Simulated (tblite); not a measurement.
# Run report: C2H7FNSi (charge −1), geometry relaxation

System: C2H7FNSi, charge −1.
Method: GFN2-xTB geometry optimisation, gas phase (tblite 0.8.0).

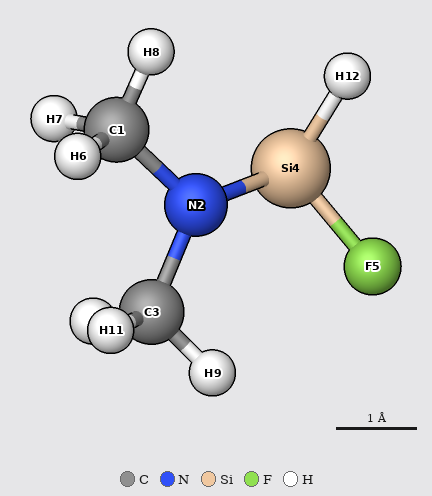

*The structure as given in the input (ball-and-stick view, seen at a tilt; atoms are numbered from 1 in the order of the input).*

Bond lengths as drawn: C–H 1.09 to 1.11 Å, C–N 1.45 to 1.46 Å, F–Si 1.62 Å, H–Si 1.47 Å and N–Si 1.73 Å.

Input file:
```
{"job": {"xc": "GFN2-xTB", "basis": "xTB", "kind": "relax"}, "charge": -1, "multiplicity": 1}
C     -0.423200     1.301000    -0.266700
N      0.154500     0.030100     0.133300
C     -0.894700    -0.984200     0.252200
Si     1.743200    -0.414900    -0.379600
F      2.108300    -1.784700     0.400000
H     -1.290000     1.569100     0.367100
H     -0.772400     1.277200    -1.311200
H      0.292700     2.131700    -0.161500
H     -0.543100    -1.893200     0.749500
H     -1.294400    -1.263100    -0.733600
H     -1.743600    -0.614800     0.853200
H      2.663900     0.645100     0.071300
```

The first line tells a small driver script what to run in tblite; the rest is the geometry in Å.

Launch command:
```bash
OMP_NUM_THREADS=1 python <driver script> task.json out
```

Output:
```
step      E/eV     max force
  0    -473.90958    3.912
  1    -474.23349    2.122
  2    -474.36934    1.005
  3    -474.43235    0.624
  4    -474.45416    0.622
  5    -474.48495    0.489
  6    -474.51033    0.569
  7    -474.52340    0.406
  8    -474.52950    0.205
  9    -474.53347    0.168
 10    -474.53588    0.183
 11    -474.53836    0.155
 12    -474.54065    0.188
 13    -474.54361    0.206
 14    -474.54676    0.186
 15    -474.54904    0.130
 16    -474.55011    0.092
 17    -474.55075    0.070
 18    -474.55130    0.065
 19    -474.55168    0.053
 20    -474.55197    0.047
 21    -474.55228    0.053
 22    -474.55269    0.082
 23    -474.55315    0.073
 24    -474.55354    0.056
 25    -474.55387    0.048
 26    -474.55426    0.086
 27    -474.55477    0.112
 28    -474.55527    0.090
 29    -474.55566    0.042
 30    -474.55601    0.055
 31    -474.55641    0.071
 32    -474.55689    0.086
 33    -474.55734    0.057
 34    -474.55767    0.051
 35    -474.55795    0.051
 36    -474.55823    0.065
 37    -474.55844    0.045
 38    -474.55852    0.014
 39    -474.55855    0.014
 40    -474.55856    0.014
 41    -474.55858    0.012
 42    -474.55861    0.013
 43    -474.55865    0.016
 44    -474.55868    0.014
 45    -474.55871    0.012
 46    -474.55873    0.008
 47    -474.55874    0.007
 48    -474.55874    0.007
 49    -474.55875    0.008
 50    -474.55876    0.010
 51    -474.55877    0.010
 52    -474.55878    0.007
 53    -474.55879    0.005
 54    -474.55879    0.003
 55    -474.55879    0.005
 56    -474.55880    0.005
 57    -474.55880    0.006
 58    -474.55880    0.009
 59    -474.55881    0.008
 60    -474.55882    0.008
 61    -474.55882    0.008
 62    -474.55883    0.009
 63    -474.55884    0.011
 64    -474.55885    0.009
 65    -474.55886    0.004
 66    -474.55886    0.003
 67    -474.55886    0.003
```

Trajectory as extended XYZ (Å, eV, eV/Å), 9 of the 12 frames kept, from step=0 to step=67:
```
12
Properties=species:S:1:pos:R:3:forces:R:3 step=0 energy=-473.90958
C    -0.4232    1.3010   -0.2667    0.6590  -0.6840   0.4650
N     0.1545    0.0301    0.1333   -3.0170   0.5920   1.4900
C    -0.8947   -0.9842    0.2522    0.8940   0.7500   0.0330
Si    1.7432   -0.4149   -0.3796    0.6530   0.5900  -3.8120
F     2.1083   -1.7847    0.4000    0.2430  -1.0880   1.5910
H    -1.2900    1.5691    0.3671    0.0650  -0.1980  -0.0490
H    -0.7724    1.2772   -1.3112   -0.0080   0.0420  -0.1440
H     0.2927    2.1317   -0.1615    0.0790  -0.5150  -0.1280
H    -0.5431   -1.8932    0.7495    0.3210   0.2240  -0.2170
H    -1.2944   -1.2631   -0.7336   -0.0560  -0.0910  -0.1770
H    -1.7436   -0.6148    0.8532    0.0780   0.1370  -0.0340
H     2.6639    0.6451    0.0713    0.0900   0.2400   0.9830
12
Properties=species:S:1:pos:R:3:forces:R:3 step=6 energy=-474.51033
C    -0.4157    1.2729   -0.2436    0.1270  -0.0080   0.0310
N     0.1346    0.0470    0.2166   -0.5540   0.0520  -0.1200
C    -0.8784   -0.9545    0.2562    0.1390   0.0010   0.0280
Si    1.6961   -0.4194   -0.5897    0.0650   0.1250   0.2890
F     2.0949   -1.7248    0.4658   -0.0910   0.1430  -0.0900
H    -1.2984    1.5660    0.3606    0.1590  -0.0120  -0.0200
H    -0.7610    1.2607   -1.3054    0.0390  -0.1400   0.0210
H     0.3339    2.0579   -0.1684    0.1040   0.0680   0.0200
H    -0.4757   -1.8513    0.7187    0.0630  -0.0900   0.0350
H    -1.2827   -1.2498   -0.7416    0.0890   0.1190  -0.0140
H    -1.7504   -0.6106    0.8500    0.1440  -0.0620  -0.0120
H     2.6039    0.6053    0.1547   -0.2860  -0.1950  -0.1670
12
Properties=species:S:1:pos:R:3:forces:R:3 step=18 energy=-474.55130
C    -0.3977    1.2816   -0.2405    0.0000  -0.0020  -0.0090
N     0.1091    0.0575    0.2506    0.0630  -0.0070   0.0150
C    -0.8683   -0.9663    0.2616   -0.0060  -0.0080  -0.0100
Si    1.6502   -0.4133   -0.5738   -0.0390   0.0420   0.0050
F     2.0464   -1.7064    0.4733    0.0230   0.0000   0.0370
H    -1.2618    1.6269    0.3541   -0.0110   0.0130   0.0070
H    -0.7356    1.2268   -1.3016   -0.0350  -0.0080  -0.0180
H     0.3811    2.0438   -0.1915    0.0300  -0.0240   0.0000
H    -0.4323   -1.8699    0.6844    0.0160  -0.0060  -0.0130
H    -1.2542   -1.2200   -0.7523   -0.0490   0.0140  -0.0250
H    -1.7412   -0.6790    0.8752   -0.0240  -0.0100   0.0120
H     2.5053    0.6178    0.1344    0.0320  -0.0030  -0.0020
12
Properties=species:S:1:pos:R:3:forces:R:3 step=24 energy=-474.55354
C    -0.3963    1.2804   -0.2410   -0.0090   0.0020   0.0040
N     0.1040    0.0573    0.2596   -0.0230  -0.0080  -0.0230
C    -0.8722   -0.9688    0.2590   -0.0180  -0.0030   0.0000
Si    1.6439   -0.4089   -0.5639    0.0530  -0.0050  -0.0180
F     2.0511   -1.6965    0.4880    0.0110   0.0170   0.0260
H    -1.2541    1.6428    0.3537    0.0150   0.0050   0.0200
H    -0.7463    1.2175   -1.2995    0.0180  -0.0040   0.0180
H     0.3971    2.0279   -0.2015   -0.0270   0.0150  -0.0310
H    -0.4241   -1.8751    0.6634   -0.0320  -0.0190  -0.0330
H    -1.2715   -1.2036   -0.7563    0.0200   0.0100   0.0080
H    -1.7443   -0.6988    0.8829    0.0150   0.0070   0.0270
H     2.5137    0.6250    0.1296   -0.0220  -0.0180   0.0020
12
Properties=species:S:1:pos:R:3:forces:R:3 step=36 energy=-474.55823
C    -0.3914    1.2730   -0.2434   -0.0030  -0.0120   0.0070
N     0.1043    0.0460    0.2525    0.0580  -0.0150  -0.0260
C    -0.8813   -0.9708    0.2441    0.0010   0.0110   0.0020
Si    1.6600   -0.4253   -0.5427   -0.0160   0.0170  -0.0020
F     2.0808   -1.6614    0.5621   -0.0070  -0.0160   0.0200
H    -1.2175    1.6595    0.3793   -0.0180   0.0080   0.0270
H    -0.7859    1.1965   -1.2838   -0.0010   0.0030  -0.0260
H     0.4102    2.0121   -0.2531    0.0050  -0.0170   0.0070
H    -0.4364   -1.9064    0.5787    0.0160   0.0130   0.0010
H    -1.3241   -1.1442   -0.7641   -0.0040  -0.0090  -0.0300
H    -1.7215   -0.7224    0.9176   -0.0260   0.0070   0.0260
H     2.5040    0.6430    0.1267   -0.0050   0.0090  -0.0050
12
Properties=species:S:1:pos:R:3:forces:R:3 step=42 energy=-474.55861
C    -0.3915    1.2722   -0.2436   -0.0010  -0.0010   0.0000
N     0.1069    0.0444    0.2465   -0.0060  -0.0040  -0.0010
C    -0.8808   -0.9699    0.2430   -0.0060  -0.0050  -0.0030
Si    1.6622   -0.4273   -0.5435    0.0050   0.0030   0.0000
F     2.0779   -1.6630    0.5665   -0.0060   0.0060   0.0050
H    -1.2175    1.6547    0.3838    0.0100   0.0020  -0.0050
H    -0.7875    1.1990   -1.2851    0.0030   0.0100   0.0080
H     0.4106    2.0109   -0.2513   -0.0060  -0.0060   0.0010
H    -0.4343   -1.9043    0.5794   -0.0050   0.0100  -0.0040
H    -1.3254   -1.1454   -0.7658    0.0030  -0.0060   0.0100
H    -1.7204   -0.7180    0.9185    0.0090  -0.0060  -0.0060
H     2.5012    0.6460    0.1256    0.0000  -0.0020  -0.0060
12
Properties=species:S:1:pos:R:3:forces:R:3 step=48 energy=-474.55874
C    -0.3905    1.2718   -0.2437   -0.0020   0.0040  -0.0010
N     0.1063    0.0422    0.2423   -0.0040   0.0020   0.0000
C    -0.8815   -0.9717    0.2406   -0.0010  -0.0010   0.0000
Si    1.6635   -0.4286   -0.5426    0.0010  -0.0070   0.0000
F     2.0739   -1.6568    0.5772    0.0060   0.0000   0.0020
H    -1.2123    1.6565    0.3874   -0.0010   0.0020   0.0020
H    -0.7906    1.2033   -1.2836   -0.0010   0.0010   0.0000
H     0.4138    2.0077   -0.2531    0.0020   0.0020   0.0020
H    -0.4338   -1.9065    0.5732    0.0030  -0.0010   0.0010
H    -1.3307   -1.1463   -0.7658    0.0010  -0.0010  -0.0020
H    -1.7176   -0.7217    0.9204   -0.0020   0.0000  -0.0010
H     2.5006    0.6496    0.1215   -0.0010  -0.0020  -0.0030
12
Properties=species:S:1:pos:R:3:forces:R:3 step=60 energy=-474.55882
C    -0.3902    1.2730   -0.2421    0.0000   0.0000   0.0000
N     0.1053    0.0418    0.2415   -0.0020  -0.0020  -0.0020
C    -0.8823   -0.9724    0.2390   -0.0030  -0.0030   0.0000
Si    1.6617   -0.4340   -0.5425    0.0030  -0.0020  -0.0020
F     2.0779   -1.6533    0.5853   -0.0010   0.0020   0.0000
H    -1.2114    1.6566    0.3905    0.0010   0.0050  -0.0020
H    -0.7905    1.2085   -1.2823   -0.0020  -0.0070   0.0020
H     0.4150    2.0080   -0.2504    0.0000   0.0000   0.0080
H    -0.4339   -1.9060    0.5743   -0.0020   0.0000  -0.0020
H    -1.3292   -1.1493   -0.7682    0.0040   0.0010   0.0020
H    -1.7204   -0.7227    0.9168    0.0020   0.0040  -0.0020
H     2.4992    0.6491    0.1120    0.0000   0.0030  -0.0010
12
Properties=species:S:1:pos:R:3:forces:R:3 step=67 energy=-474.55886
C    -0.3894    1.2723   -0.2398   -0.0010   0.0000   0.0000
N     0.1056    0.0405    0.2429   -0.0010   0.0000   0.0020
C    -0.8832   -0.9726    0.2379   -0.0010  -0.0010  -0.0010
Si    1.6605   -0.4373   -0.5430    0.0020  -0.0010   0.0010
F     2.0804   -1.6488    0.5915    0.0010   0.0010  -0.0010
H    -1.2106    1.6563    0.3926   -0.0010   0.0000   0.0000
H    -0.7899    1.2074   -1.2798    0.0020   0.0010   0.0000
H     0.4159    2.0073   -0.2466    0.0010  -0.0010  -0.0010
H    -0.4374   -1.9068    0.5748    0.0000   0.0000   0.0000
H    -1.3265   -1.1490   -0.7708   -0.0010  -0.0010  -0.0010
H    -1.7231   -0.7211    0.9125    0.0020   0.0020   0.0000
H     2.4989    0.6513    0.1018   -0.0010   0.0010   0.0000
```

Summary:

- outcome: converged
- total energy: −474.5589 eV
- hardware: 1 CPU thread, shared host
- peak memory: 0.18 GiB

Run time: the GFN2-xTB geometry optimisation behind this (12 atoms in its input) took 0.28 s on one thread of Arm Neoverse V1. The machine was shared with other jobs, which can slow a run.
